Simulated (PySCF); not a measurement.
# Ways to converge the SCF of AsF⁺

The same problem is solved with other solver options, one edit a run.

Method: method and basis as typed in the scripts; program: PySCF 2.14.0.

### 1 Starting geometry

AsF⁺: 2 atoms, charge 1, spin multiplicity 2.

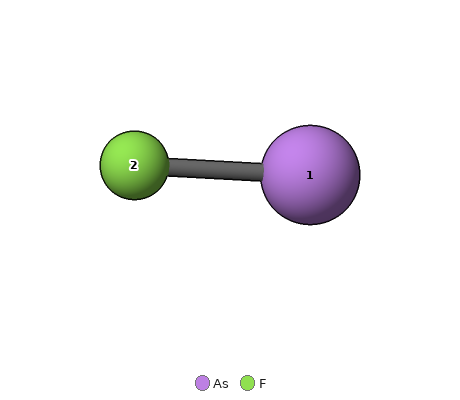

The starting geometry (arsenic purple, fluorine green); atoms are numbered from 1 in the order of the file.

### 2 Base script

Input file input.py:

```python
from pyscf import gto, scf
from pyscf.geomopt.geometric_solver import optimize

mol = gto.M(
    atom='As 0 0 0; F 0 0 1.89',
    basis='pcseg-1',
    charge=1,
    spin=1,
    verbose=4,
)
mf = scf.UHF(mol)
mf.kernel()
mol_eq = optimize(mf, maxsteps=30)
print('optimised geometry (angstrom)')
print(mol_eq.tostring('raw'))
print('orbital energies (hartree):', [e[max(0, n-3):n+3].round(4) for e, n in zip(mf.mo_energy, mol.nelec)])
```

Launch:

```console
OMP_NUM_THREADS=1 python input.py
```

The log of this run is left out.

It gives: at the starting geometry E(SCF) = -2332.944221 Eh, 13 cycles, ⟨S²⟩ = 0.761, optimised bond 1.682 Å in 5 steps; the optimisation lowers the energy by 0.610 eV.

### 3 Second-order solver on

Variant 1 changes second-order solver: off → on.

input.py, as its differences from that of step 2:

```diff
@@ -11,2 +11,3 @@
 mf = scf.UHF(mol)
+mf = mf.newton()
 mf.kernel()
```

Launch:

```console
OMP_NUM_THREADS=1 python input.py
```

Output:

```text
PySCF version 2.14.0

[INPUT] verbose = 4
[INPUT] num. atoms = 2
[INPUT] num. electrons = 41
[INPUT] charge = 1
[INPUT] spin (= nelec alpha-beta = 2S) = 1
[INPUT] symmetry False subgroup None
[INPUT] Mole.unit = angstrom
[INPUT] Symbol           X                Y                Z      unit          X                Y                Z       unit  Magmom
[INPUT]  1 As     0.000000000000   0.000000000000   0.000000000000 AA    0.000000000000   0.000000000000   0.000000000000 Bohr   0.0
[INPUT]  2 F      0.000000000000   0.000000000000   1.890000000000 AA    0.000000000000   0.000000000000   3.571582375428 Bohr   0.0

nuclear repulsion = 83.1564188588572
number of shells = 6
number of NR pGTOs = 107
number of NR cGTOs = 41
basis = pcseg-1
ecp = {}

******** <class 'pyscf.soscf.newton_ah.SecondOrderUHF'> ********
method = SecondOrderUHF
initial guess = minao
damping factor = 0
level_shift factor = 0
DIIS = <class 'pyscf.scf.diis.CDIIS'>
diis_start_cycle = 1
diis_space = 8
diis_damp = 0
SCF conv_tol = 1e-09
SCF conv_tol_grad = None
SCF max_cycles = 50
direct_scf = True
direct_scf_tol = 1e-13
number electrons alpha = 21  beta = 20
******** <class 'pyscf.scf.uhf.UHF'> Newton solver flags ********
SCF tol = 1e-09
conv_tol_grad = None
max. SCF cycles = 50
direct_scf = True
direct_scf_tol = 1e-13
max_cycle_inner = 12
max_stepsize = 0.05
ah_start_tol = 1e+09
ah_level_shift = 0
ah_conv_tol = 1e-12
ah_lindep = 1e-14
ah_start_cycle = 1
ah_max_cycle = 40
ah_grad_trust_region = 2.5
kf_interval = 4
kf_trust_region = 5
canonicalization = True
Set conv_tol_grad to 3.16228e-05

[... the frontier-level lines of each cycle are left out ...]

Initial guess E= -2332.84717160445  |g|= 0.393494
macro= 0  E= -2332.93686710492  delta_E= -0.0896955  |g|= 0.0648532  3 KF 11 JK
macro= 1  E= -2332.94395388519  delta_E= -0.00708678  |g|= 0.0531775  2 KF 6 JK
macro= 2  E= -2332.94422075742  delta_E= -0.000266872  |g|= 7.55499e-05  3 KF 11 JK
macro= 3  E= -2332.94422075742  delta_E= 5.45697e-12  |g|= 6.70799e-06  1 KF 2 JK
Canonicalize SCF orbitals
macro X = 4  E=-2332.94422075742  |g|= 6.70799e-06  total 10 KF 35 JK
converged SCF energy = -2332.94422075742  <S^2> = 0.76083943  2S+1 = 2.0108102
Create scanner for <class 'pyscf.grad.uhf.Gradients'>
Create scanner for <class 'pyscf.soscf.newton_ah.SecondOrderUHF'>
input.py

Current date and time:

#|     Arguments passed to driver run_optimizer():      |#
logIni                    <dir>
maxiter                   30
----------------------------------------------------------
Custom engine selected.
Bonds will be generated from interatomic distances less than 1.20 times sum of covalent radii
6 internal coordinates being used (instead of 6 Cartesians)
Internal coordinate system (atoms numbered from 1):
Distance 1-2
Translation-X 1-2
Translation-Y 1-2
Translation-Z 1-2
Rotation-A 1-2
Rotation-B 1-2
Rotation-C 1-2
> ===== Optimization Info: ====
> Job type: Energy minimization
> Maximum number of optimization cycles: 30
> Initial / maximum trust radius (Angstrom): 0.100 / 0.300
> Convergence Criteria:
> Will converge when all 5 criteria are reached:
>  |Delta-E| < 1.00e-06
>  RMS-Grad  < 3.00e-04
>  Max-Grad  < 4.50e-04
>  RMS-Disp  < 1.20e-03
>  Max-Disp  < 1.80e-03
> === End Optimization Info ===

Geometry optimization cycle 1
Cartesian coordinates (Angstrom)
 Atom        New coordinates             dX        dY        dZ
  As   0.000000   0.000000   0.000000    0.000000  0.000000  0.000000
   F   0.000000   0.000000   1.890000    0.000000  0.000000  0.000000

WARN: Mole.unit (angstrom) is changed to Bohr

New geometry
   1 As     0.000000000000   0.000000000000   0.000000000000 AA    0.000000000000   0.000000000000   0.000000000000 Bohr
   2 F      0.000000000000   0.000000000000   1.890000000000 AA    0.000000000000   0.000000000000   3.571582375428 Bohr

******** <class 'pyscf.scf.hf.SecondOrderUHF_Scanner'> ********
method = SecondOrderUHF_Scanner
initial guess = minao
damping factor = 0
level_shift factor = 0
DIIS = <class 'pyscf.scf.diis.CDIIS'>
diis_start_cycle = 1
diis_space = 8
diis_damp = 0
SCF conv_tol = 1e-09
SCF conv_tol_grad = None
SCF max_cycles = 50
direct_scf = True
direct_scf_tol = 1e-13
number electrons alpha = 21  beta = 20
******** <class 'pyscf.scf.uhf.UHF'> Newton solver flags ********
SCF tol = 1e-09
conv_tol_grad = None
max. SCF cycles = 50
direct_scf = True
direct_scf_tol = 1e-13
max_cycle_inner = 12
max_stepsize = 0.05
ah_start_tol = 1e+09
ah_level_shift = 0
ah_conv_tol = 1e-12
ah_lindep = 1e-14
ah_start_cycle = 1
ah_max_cycle = 40
ah_grad_trust_region = 2.5
kf_interval = 4
kf_trust_region = 5
canonicalization = True
Set conv_tol_grad to 3.16228e-05
Initial guess E= -2332.94422075746  |g|= 3.39227e-06
macro= 0  E= -2332.94422075748  delta_E= -2.00089e-11  |g|= 3.39227e-06  1 KF 2 JK
Canonicalize SCF orbitals
macro X = 1  E=-2332.94422075748  |g|= 3.39227e-06  total 2 KF 4 JK
converged SCF energy = -2332.94422075748  <S^2> = 0.76083924  2S+1 = 2.01081

******** <class 'pyscf.grad.rhf.Gradients_Scanner'> for <class 'pyscf.scf.hf.SecondOrderUHF_Scanner'> ********
unit = Eh/Bohr
--------------- SecondOrderUHF_Scanner gradients ---------------
         x                y                z
0 As    -0.0000000000    -0.0000000000    -0.0958529816
1 F     0.0000000000     0.0000000000     0.0958529816
----------------------------------------------
cycle 1: E = -2332.94422076  dE = -2332.94  norm(grad) = 0.135557
Step    0 : Gradient = 9.585e-02/9.585e-02 (rms/max) Energy = -2332.9442207575
Hessian Eigenvalues: 5.00000e-02 5.00000e-02 5.00000e-02 ... 5.00000e-02 5.00000e-02 2.01397e-01

Geometry optimization cycle 2
Cartesian coordinates (Angstrom)
 Atom        New coordinates             dX        dY        dZ
  As   0.000000   0.000000   0.100000    0.000000  0.000000  0.100000
   F  -0.000000  -0.000000   1.790000   -0.000000 -0.000000 -0.100000
New geometry
   1 As     0.000000000000   0.000000000000   0.100000000003 AA    0.000000000000   0.000000000000   0.188972612463 Bohr
   2 F     -0.000000000000  -0.000000000000   1.789999999997 AA   -0.000000000000  -0.000000000000   3.382609762966 Bohr

******** <class 'pyscf.scf.hf.SecondOrderUHF_Scanner'> ********
method = SecondOrderUHF_Scanner
initial guess = minao
damping factor = 0
level_shift factor = 0
DIIS = <class 'pyscf.scf.diis.CDIIS'>
diis_start_cycle = 1
diis_space = 8
diis_damp = 0
SCF conv_tol = 1e-09
SCF conv_tol_grad = None
SCF max_cycles = 50
direct_scf = True
direct_scf_tol = 1e-13
number electrons alpha = 21  beta = 20
******** <class 'pyscf.scf.uhf.UHF'> Newton solver flags ********
SCF tol = 1e-09
conv_tol_grad = None
max. SCF cycles = 50
direct_scf = True
direct_scf_tol = 1e-13
max_cycle_inner = 12
max_stepsize = 0.05
ah_start_tol = 1e+09
ah_level_shift = 0
ah_conv_tol = 1e-12
ah_lindep = 1e-14
ah_start_cycle = 1
ah_max_cycle = 40
ah_grad_trust_region = 2.5
kf_interval = 4
kf_trust_region = 5
canonicalization = True
Set conv_tol_grad to 3.16228e-05
Initial guess E= -2332.96508274564  |g|= 0.0476306
macro= 0  E= -2332.96659344417  delta_E= -0.0015107  |g|= 2.54365e-05  4 KF 14 JK
macro= 1  E= -2332.96659344417  delta_E= 1.81899e-12  |g|= 7.49743e-06  1 KF 2 JK
Canonicalize SCF orbitals
macro X = 2  E=-2332.96659344417  |g|= 7.49743e-06  total 6 KF 19 JK
converged SCF energy = -2332.96659344417  <S^2> = 0.76149806  2S+1 = 2.0114652

******** <class 'pyscf.grad.rhf.Gradients_Scanner'> for <class 'pyscf.scf.hf.SecondOrderUHF_Scanner'> ********
unit = Eh/Bohr
--------------- SecondOrderUHF_Scanner gradients ---------------
         x                y                z
0 As     0.0000000000     0.0000000000    -0.0059362949
1 F    -0.0000000000    -0.0000000000     0.0059362949
----------------------------------------------
cycle 2: E = -2332.96659344  dE = -0.0223727  norm(grad) = 0.00839519
Step    1 : Displace = 1.000e-01/1.000e-01 (rms/max) Trust = 1.000e-01 (=) Grad = 5.936e-03/5.936e-03 (rms/max) E (change) = -2332.9665934442 (-2.237e-02) Quality = 1.024
Hessian Eigenvalues: 5.00000e-02 5.00000e-02 5.00000e-02 ... 5.00000e-02 5.00000e-02 2.37909e-01

Geometry optimization cycle 3
Cartesian coordinates (Angstrom)
 Atom        New coordinates             dX        dY        dZ
  As   0.000000   0.000000   0.106602   -0.000000 -0.000000  0.006602
   F  -0.000000  -0.000000   1.783398    0.000000  0.000000 -0.006602
New geometry
   1 As     0.000000000000   0.000000000000   0.106601994721 AA    0.000000000000   0.000000000000   0.201448574356 Bohr
   2 F     -0.000000000000  -0.000000000000   1.783398005278 AA   -0.000000000000  -0.000000000000   3.370133801071 Bohr

******** <class 'pyscf.scf.hf.SecondOrderUHF_Scanner'> ********
method = SecondOrderUHF_Scanner
initial guess = minao
damping factor = 0
level_shift factor = 0
DIIS = <class 'pyscf.scf.diis.CDIIS'>
diis_start_cycle = 1
diis_space = 8
diis_damp = 0
SCF conv_tol = 1e-09
SCF conv_tol_grad = None
SCF max_cycles = 50
direct_scf = True
direct_scf_tol = 1e-13
number electrons alpha = 21  beta = 20
******** <class 'pyscf.scf.uhf.UHF'> Newton solver flags ********
SCF tol = 1e-09
conv_tol_grad = None
max. SCF cycles = 50
direct_scf = True
direct_scf_tol = 1e-13
max_cycle_inner = 12
max_stepsize = 0.05
ah_start_tol = 1e+09
ah_level_shift = 0
ah_conv_tol = 1e-12
ah_lindep = 1e-14
ah_start_cycle = 1
ah_max_cycle = 40
ah_grad_trust_region = 2.5
kf_interval = 4
kf_trust_region = 5
canonicalization = True
Set conv_tol_grad to 3.16228e-05
Initial guess E= -2332.9666113801  |g|= 0.00287216
macro= 0  E= -2332.96661715404  delta_E= -5.77394e-06  |g|= 0.000337405  2 KF 9 JK
macro= 1  E= -2332.96661715403  delta_E= 4.09273e-12  |g|= 6.86313e-06  1 KF 2 JK
Canonicalize SCF orbitals
macro X = 2  E=-2332.96661715403  |g|= 6.86313e-06  total 4 KF 14 JK
converged SCF energy = -2332.96661715403  <S^2> = 0.76154385  2S+1 = 2.0115107

******** <class 'pyscf.grad.rhf.Gradients_Scanner'> for <class 'pyscf.scf.hf.SecondOrderUHF_Scanner'> ********
unit = Eh/Bohr
--------------- SecondOrderUHF_Scanner gradients ---------------
         x                y                z
0 As     0.0000000000     0.0000000000     0.0041496450
1 F    -0.0000000000    -0.0000000000    -0.0041496450
----------------------------------------------
cycle 3: E = -2332.96661715  dE = -2.37099e-05  norm(grad) = 0.00586848
Step    2 : Displace = 6.602e-03/6.602e-03 (rms/max) Trust = 1.414e-01 (+) Grad = 4.150e-03/4.150e-03 (rms/max) E (change) = -2332.9666171540 (-2.371e-05) Quality = 0.320
Hessian Eigenvalues: 5.00000e-02 5.00000e-02 5.00000e-02 ... 5.00000e-02 5.00000e-02 4.04215e-01

Geometry optimization cycle 4
Cartesian coordinates (Angstrom)
 Atom        New coordinates             dX        dY        dZ
  As   0.000000   0.000000   0.103886   -0.000000  0.000000 -0.002716
   F  -0.000000  -0.000000   1.786114    0.000000 -0.000000  0.002716
New geometry
   1 As     0.000000000000   0.000000000000   0.103885744710 AA    0.000000000000   0.000000000000   0.196315605748 Bohr
   2 F     -0.000000000000  -0.000000000000   1.786114255290 AA   -0.000000000000  -0.000000000000   3.375266769679 Bohr

******** <class 'pyscf.scf.hf.SecondOrderUHF_Scanner'> ********
method = SecondOrderUHF_Scanner
initial guess = minao
damping factor = 0
level_shift factor = 0
DIIS = <class 'pyscf.scf.diis.CDIIS'>
diis_start_cycle = 1
diis_space = 8
diis_damp = 0
SCF conv_tol = 1e-09
SCF conv_tol_grad = None
SCF max_cycles = 50
direct_scf = True
direct_scf_tol = 1e-13
number electrons alpha = 21  beta = 20
******** <class 'pyscf.scf.uhf.UHF'> Newton solver flags ********
SCF tol = 1e-09
conv_tol_grad = None
max. SCF cycles = 50
direct_scf = True
direct_scf_tol = 1e-13
max_cycle_inner = 12
max_stepsize = 0.05
ah_start_tol = 1e+09
ah_level_shift = 0
ah_conv_tol = 1e-12
ah_lindep = 1e-14
ah_start_cycle = 1
ah_max_cycle = 40
ah_grad_trust_region = 2.5
kf_interval = 4
kf_trust_region = 5
canonicalization = True
Set conv_tol_grad to 3.16228e-05
Initial guess E= -2332.9666369592  |g|= 0.00117195
macro= 0  E= -2332.96663792884  delta_E= -9.69635e-07  |g|= 0.0001398  2 KF 9 JK
macro= 1  E= -2332.96663792884  delta_E= -9.09495e-13  |g|= 2.78401e-06  1 KF 2 JK
Canonicalize SCF orbitals
macro X = 2  E=-2332.96663792884  |g|= 2.78401e-06  total 4 KF 14 JK
converged SCF energy = -2332.96663792884  <S^2> = 0.76152498  2S+1 = 2.011492

******** <class 'pyscf.grad.rhf.Gradients_Scanner'> for <class 'pyscf.scf.hf.SecondOrderUHF_Scanner'> ********
unit = Eh/Bohr
--------------- SecondOrderUHF_Scanner gradients ---------------
         x                y                z
0 As     0.0000000000     0.0000000000    -0.0000827446
1 F    -0.0000000000    -0.0000000000     0.0000827446
----------------------------------------------
cycle 4: E = -2332.96663793  dE = -2.07748e-05  norm(grad) = 0.000117019
Step    3 : Displace = 2.716e-03/2.716e-03 (rms/max) Trust = 1.414e-01 (=) Grad = 8.274e-05/8.274e-05 (rms/max) E (change) = -2332.9666379288 (-2.077e-05) Quality = 0.975
Hessian Eigenvalues: 5.00000e-02 5.00000e-02 5.00000e-02 ... 5.00000e-02 5.00000e-02 4.12275e-01

Geometry optimization cycle 5
Cartesian coordinates (Angstrom)
 Atom        New coordinates             dX        dY        dZ
  As  -0.000000  -0.000000   0.103939   -0.000000 -0.000000  0.000053
   F   0.000000   0.000000   1.786061    0.000000  0.000000 -0.000053
New geometry
   1 As    -0.000000000000  -0.000000000000   0.103938848293 AA   -0.000000000000  -0.000000000000   0.196415956976 Bohr
   2 F      0.000000000000   0.000000000000   1.786061151707 AA    0.000000000000   0.000000000000   3.375166418452 Bohr

******** <class 'pyscf.scf.hf.SecondOrderUHF_Scanner'> ********
method = SecondOrderUHF_Scanner
initial guess = minao
damping factor = 0
level_shift factor = 0
DIIS = <class 'pyscf.scf.diis.CDIIS'>
diis_start_cycle = 1
diis_space = 8
diis_damp = 0
SCF conv_tol = 1e-09
SCF conv_tol_grad = None
SCF max_cycles = 50
direct_scf = True
direct_scf_tol = 1e-13
number electrons alpha = 21  beta = 20
******** <class 'pyscf.scf.uhf.UHF'> Newton solver flags ********
SCF tol = 1e-09
conv_tol_grad = None
max. SCF cycles = 50
direct_scf = True
direct_scf_tol = 1e-13
max_cycle_inner = 12
max_stepsize = 0.05
ah_start_tol = 1e+09
ah_level_shift = 0
ah_conv_tol = 1e-12
ah_lindep = 1e-14
ah_start_cycle = 1
ah_max_cycle = 40
ah_grad_trust_region = 2.5
kf_interval = 4
kf_trust_region = 5
canonicalization = True
Set conv_tol_grad to 3.16228e-05
Initial guess E= -2332.9666379369  |g|= 2.30438e-05
macro= 0  E= -2332.96663793725  delta_E= -3.51065e-10  |g|= 2.30438e-05  1 KF 3 JK
Canonicalize SCF orbitals
macro X = 1  E=-2332.96663793725  |g|= 2.30438e-05  total 2 KF 5 JK
converged SCF energy = -2332.96663793725  <S^2> = 0.76152512  2S+1 = 2.0114921

******** <class 'pyscf.grad.rhf.Gradients_Scanner'> for <class 'pyscf.scf.hf.SecondOrderUHF_Scanner'> ********
unit = Eh/Bohr
--------------- SecondOrderUHF_Scanner gradients ---------------
         x                y                z
0 As     0.0000000000    -0.0000000000    -0.0000007051
1 F    -0.0000000000     0.0000000000     0.0000007051
----------------------------------------------
cycle 5: E = -2332.96663794  dE = -8.41374e-09  norm(grad) = 9.97176e-07
Step    4 : Displace = 5.310e-05/5.310e-05 (rms/max) Trust = 2.000e-01 (+) Grad = 7.051e-07/7.051e-07 (rms/max) E (change) = -2332.9666379373 (-8.414e-09) Quality = 1.013
Hessian Eigenvalues: 5.00000e-02 5.00000e-02 5.00000e-02 ... 5.00000e-02 5.00000e-02 4.12275e-01
Converged! =D

    #| If this code has benefited your research, please support us by citing: |#
    #| Wang, L.-P.; Song, C.C. (2016) "Geometry optimization made simple with |#
    #| translation and rotation coordinates", J. Chem, Phys. 144, 214108.     |#
    #|                                     |#
optimised geometry (angstrom)
As         -0.00000000       -0.00000000        0.10393885
F           0.00000000        0.00000000        1.78606115
orbital energies (hartree): [array([-0.8718, -0.8443, -0.6906, -0.3425, -0.2135,  0.0865]), array([-0.8744, -0.8707, -0.8292, -0.3245, -0.271 , -0.1946])]
```

Wall time 11 s (1 thread of Intel Xeon Platinum 8375C at 2.90GHz, shared host).

Outcome: at the starting geometry E(SCF) = -2332.944221 Eh (no change), 4 macro-iterations, ⟨S²⟩ = 0.761, optimised bond 1.682 Å in 5 steps; the optimisation lowers the energy by 0.610 eV.

Step by step:

```
step  energy from step 1 (hartree)
   1                      0.000000
   2                     -0.022373
   3                     -0.022396
   4                     -0.022417
   5                     -0.022417
```

The bond:

| bond | before (Å) | after (Å) | change (Å) |
| --- | --- | --- | --- |
| As1–F2 | 1.890 | 1.682 | -0.208 |

[end of part 1 of 2]
